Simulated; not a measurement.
# Ir(111) / 4.5 Å / 1 layer Zn(0001) / 4.5 Å / Ir(111): current against voltage, part 2 of 2

How does Ir(111) / 4.5 Å / 1 layer Zn(0001) / 4.5 Å / Ir(111) conduct as the bias rises, and where does the voltage fall?

unnamed code; plane-wave DFT, PBE, PAW files; density and current solved under bias between two reservoirs (Landauer), atoms on ideal sites; PAW set soft_1.

So far. Step 2 (With a voltage probe of 50 meV): The biased cycles converged, and the potential of a lead differs from one period to the next by at most 35 meV, within some hundredths of an eV as wanted.

### Step 3. Coherent transport alone

The probe is taken away, which leaves coherent transport: elastic scattering and the film's resonances stay, the loss of phase and energy in the film goes, and states bound in the film are filled by rule, by the side they lie on.

Input file input.yaml:

```yaml
crystal:
  lattice:
    - [2.7148657757, 0.0, 0.0]
    - [-1.3574328878, 2.3511427296, 0.0]
    - [0.0, 0.0, 67.3335724705]
  atoms:
    - { symbol: Ir, position: [0.0, 0.0, 0.1039600268] }
    - { symbol: Ir, position: [0.3333333333, 0.6666666667, 0.1368808796] }
    - { symbol: Ir, position: [0.6666666667, 0.3333333333, 0.1698017323] }
    - { symbol: Ir, position: [0.0, 0.0, 0.202722585] }
    - { symbol: Ir, position: [0.3333333333, 0.6666666667, 0.2356434378] }
    - { symbol: Ir, position: [0.6666666667, 0.3333333333, 0.2685642905] }
    - { symbol: Ir, position: [0.0, 0.0, 0.3014851432] }
    - { symbol: Ir, position: [0.3333333333, 0.6666666667, 0.334405996] }
    - { symbol: Ir, position: [0.6666666667, 0.3333333333, 0.3673268487] }
    - { symbol: Ir, position: [0.0, 0.0, 0.4002477014] }
    - { symbol: Ir, position: [0.3333333333, 0.6666666667, 0.4331685542] }
    - { symbol: Zn, position: [0.6666666667, 0.3333333333, 0.5] }
    - { symbol: Ir, position: [0.0, 0.0, 0.5668314458] }
    - { symbol: Ir, position: [0.3333333333, 0.6666666667, 0.5997522986] }
    - { symbol: Ir, position: [0.6666666667, 0.3333333333, 0.6326731513] }
    - { symbol: Ir, position: [0.0, 0.0, 0.665594004] }
    - { symbol: Ir, position: [0.3333333333, 0.6666666667, 0.6985148568] }
    - { symbol: Ir, position: [0.6666666667, 0.3333333333, 0.7314357095] }
    - { symbol: Ir, position: [0.0, 0.0, 0.7643565622] }
    - { symbol: Ir, position: [0.3333333333, 0.6666666667, 0.797277415] }
    - { symbol: Ir, position: [0.6666666667, 0.3333333333, 0.8301982677] }
    - { symbol: Ir, position: [0.0, 0.0, 0.8631191204] }
    - { symbol: Ir, position: [0.3333333333, 0.6666666667, 0.8960399732] }
kpoints:
  mp_grid: { grid: [8, 8, 1] }
hamiltonian:
  xc: pbe
  pseudopotentials: { kind: paw, paw: { folder: soft_1 } }
scf:
  occupations: { method: fermi_dirac, width: 0.1 }
  max_iter: 80
output:
  current_voltage:
    leads: [[4, 5], [16, 17]]
    bias: [0.5]
    kmesh: [16, 16]
    de: 0.036
    electrode_ends: [10, 12]
  write_potential: true
  write_density: true
  volumetric_format: npy
```

Launch:

```
$ dft run input.yaml --threads 4 --pin off --max-ram 15360MiB --backend cpu --events-out ev --progress --plain --runs-dir out
```

Numbers of over 12 decimals in the logs are rounded to 6 here.

What it wrote:

```text
[...]
Crystal: 23 atoms, lattice volume = 429.793 Å³
Basis set: ecut = 420 eV, 8475 PW (Γ)
Bands: 232, of which v1, the nominal top of the filled ones, is band 193 counted from 1 (192 counted from 0)
Symmetry: 12 space group operations
[...]
k-points: 10 of 64
[...]
SCF iter   1: F=—  HF=-265928.099775 eV  |F-HF|=—  |Δ(HF+E_count)|=         —  Δρ=4.27e-2  dr2=5.62e1  ethr=3.10e-3  ⟨swp⟩=6.9  Hψ=8985  notcnv=0  defer=35
[...]
SCF iter  13: F=-265925.218984 eV  HF=-265925.218984 eV  |F-HF|=2.24e-8  |Δ(HF+E_count)|=   1.34e-8  Δρ=1.93e-6  dr2=3.28e-8  ethr=2.59e-11  ⟨swp⟩=14.7  Hψ=8165  notcnv=0
SCF 1 converged in 13 iterations: F = -265925.218984 eV  dr2 = 3.28e-8
[...]
bias +0 V, iteration  1: dr2 3.22e-2 eV, mean Fermi level 17.7999 eV
bias +0 V, iteration  2: dr2 2.26e-3 eV, mean Fermi level 17.8028 eV
bias +0 V, iteration  3: dr2 5.57e-4 eV, mean Fermi level 17.8017 eV
bias +0 V, iteration  4: dr2 3.15e-5 eV, mean Fermi level 17.8019 eV
bias +0 V, iteration  5: dr2 3.23e-6 eV, mean Fermi level 17.8021 eV
bias +0 V, iteration  6: dr2 8.58e-7 eV, mean Fermi level 17.8021 eV
bias +0 V, iteration  7: dr2 1.34e-7 eV, mean Fermi level 17.8021 eV
bias +0 V, iteration  8: dr2 1.70e-8 eV, mean Fermi level 17.8021 eV
bias +0.5 V, iteration  1: dr2 1.37e3 eV, mean Fermi level 17.7907 eV
bias +0.5 V, iteration  2: dr2 4.43e2 eV, mean Fermi level 17.8023 eV
bias +0.5 V, iteration  3: dr2 1.55e0 eV, mean Fermi level 17.8004 eV
bias +0.5 V, iteration  4: dr2 1.56e-1 eV, mean Fermi level 17.8011 eV
bias +0.5 V, iteration  5: dr2 5.48e-5 eV, mean Fermi level 17.8011 eV
bias +0.5 V, iteration  6: dr2 4.01e-5 eV, mean Fermi level 17.8009 eV
bias +0.5 V, iteration  7: dr2 1.83e-5 eV, mean Fermi level 17.8007 eV
bias +0.5 V, iteration  8: dr2 4.69e-7 eV, mean Fermi level 17.8008 eV
bias +0.5 V, iteration  9: dr2 2.54e-7 eV, mean Fermi level 17.8008 eV
bias +0.5 V, iteration 10: dr2 6.48e-9 eV, mean Fermi level 17.8008 eV
transmission: 132 of 1320 steps passed
transmission: 264 of 1320 steps passed
[...]
transmission: 1320 of 1320 steps passed
[...]
SCF converged after 13 iterations
Free energy (F): -265925.218984 eV
[...]
Internal energy: -265924.259915 eV  (E = F + TS)
E sigma→0 (E₀):  -265924.739450 eV
Entropy (-TS):   -0.959069 eV (-41.699 meV/atom)
Fermi energy:    17.799362 eV
[...]
--- Band table (eV; the first three rows and the last of 10) ---
  k-point 0: bands = [... 189 lower, 16.5675, 16.5675, 16.5675, 16.5759, 16.5759, 16.5759, 16.5759, 16.7485, ... 35 higher]
  k-point 1: bands = [... 189 lower, 16.1597, 16.2580, 16.2945, 16.4405, 16.4405, 16.4599, 16.4859, 16.7139, ... 35 higher]
  k-point 2: bands = [... 189 lower, 16.4260, 16.6400, 16.6494, 16.6494, 16.6570, 16.8474, 16.8474, 17.0289, ... 35 higher]
  k-point 9: bands = [... 189 lower, 18.1336, 18.1342, 18.2205, 18.2209, 18.3128, 18.3129, 18.4791, 18.4793, ... 35 higher]
--- Current–voltage curve ---
[...]
electrodes : end at 29.17 and 38.17 Å
  density    : 256 bands, filled at a thermal energy of 1.000e-1 eV; current at 300 K
[...]
At 0 V the conductance is 4.5473e-6 S, 7.1240e13 S/m².
```

It took 4.9 min on 4 threads of Arm Neoverse V1, shared host; peak memory 3.4 GiB.

This step gave:

| Property | Result |
| --- | --- |
| conductance at 0 V | 7.12e13 S/m² |
| conductance at 0 V per cell | 0.05869 G₀ |
| current at 0.5 V | 2.14e-6 A |
| voltage drop at 0.5 V | 0.4916 V |
| I/V at the lowest positive bias, per cell | 0.05513 G₀ |

Cell area 6.383 Å². Current through one cell, I against bias:

```csv
bias (V),"current through one cell, I (μA)"
0.000,0
0.500,2.14
```

Curves for up to five of the biases; the window between the two Fermi levels is ±V/2. Table of transmission per spin, zone mean by energy, zero at the mean Fermi level; read off at these points:

```csv
energy (eV),0 V,0.5 V
-0.540,-,0.0157
-0.468,-,0.0186
-0.396,-,0.0269
-0.360,-,0.0295
-0.288,0.0570,0.0649
-0.216,0.0804,0.0362
-0.180,0.0836,0.0333
-0.144,0.0749,0.0469
-0.108,0.0704,0.0374
-0.036,0.0541,0.0409
0.000,0.0557,0.0452
0.036,0.0614,0.0525
0.108,0.0703,0.0660
0.144,0.0768,0.0737
0.216,0.0928,0.0864
0.288,0.107,0.102
0.360,-,0.111
0.396,-,0.114
0.468,-,0.118
0.540,-,0.118
```

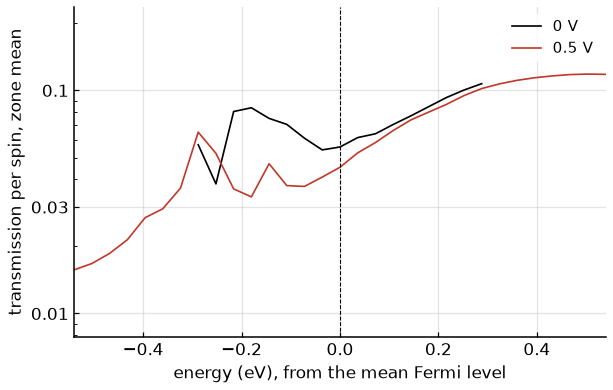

Transmission per spin, zone mean against energy.

Table of open channels of the leads at 0 V, zone mean by energy, zero at the Fermi level:

```csv
energy (eV),channels left,channels right
-0.288,1.41,1.41
-0.252,1.41,1.41
-0.216,1.51,1.51
-0.180,1.60,1.60
-0.144,1.65,1.65
-0.108,1.65,1.65
-0.072,1.60,1.60
-0.036,1.74,1.74
0.000,1.79,1.79
0.036,1.79,1.79
0.072,1.74,1.74
0.108,1.74,1.74
0.144,1.67,1.67
0.180,1.72,1.72
0.216,1.67,1.67
0.252,1.72,1.72
0.288,1.62,1.62
```

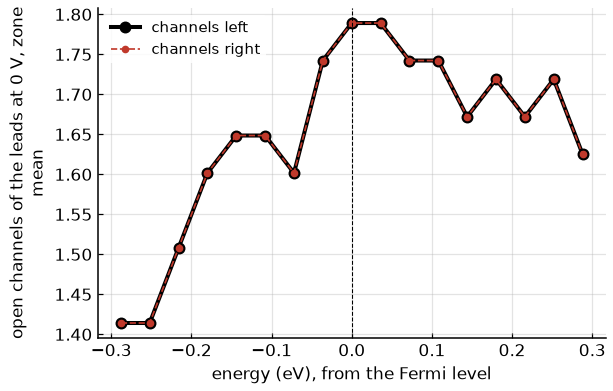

Open channels of the leads at 0 V, zone mean against energy.

The Hartree potential energy less that at 0 V, planar mean, 0.5 V by z:

```csv
z (Å),"Hartree potential energy less that at 0 V, planar mean, 0.5 V (eV)"
0,-0.00656
5,0.226
10,0.248
15,0.245
20,0.246
25,0.246
30,0.233
35,-0.0153
40,-0.249
45,-0.250
50,-0.247
55,-0.250
60,-0.250
65,-0.117
```

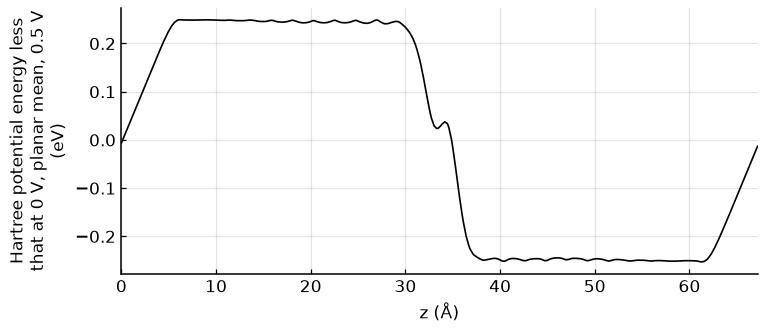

Hartree potential energy less that at 0 V, planar mean, 0.5 V against z.

The conductance at 0 V is 7.1e13 S/m², 7.3 % under the 7.7e13 S/m² of the last finished run.

### Step 4. Summary of results

```json
{
  "conductance at 0 V, with the probe": "7.7e13 S/m²",
  "current density at 0.5 V, with the probe": "3.69e13 A/m²",
  "voltage drop at 0.5 V, with the probe": "0.491 V"
}
```

In words: With the voltage probe the junction passes 3.7e13 A/m² at 0.5 V and has a conductance of 7.7e13 S/m² at 0 V. With 0.063 G0 per surface cell the junction lies between tunnelling and contact. 98.3 % of the bias falls between the cuts in the two leads at 0.5 V, the rest at the reservoirs. On every other k-point the current with the probe differs by up to 13 % (at 0.5 V), so the mesh isn't converged. On every other k-point the current without the probe differs by up to 6.4 % (at 0.5 V), a sign, though no proof, that the mesh serves. With the voltage probe the current at 0.5 V is 1.10 times that of coherent transport alone, a difference no larger than the currents' own change on the half mesh. Spin-orbit coupling is left out, which matters for Ir. Zn(0001) is stretched by 1.9 % in plane to fit Ir(111).

[Logs are printed without paths, hosts, clocks, repeated set-up lines and the standing remarks that a program may print on its own settings, such as how far it seeks lower states.]

[Hosts, paths, dates, database ids (printed as entryN), source tags and the programs' standing remarks are cut or masked in the printed files.]
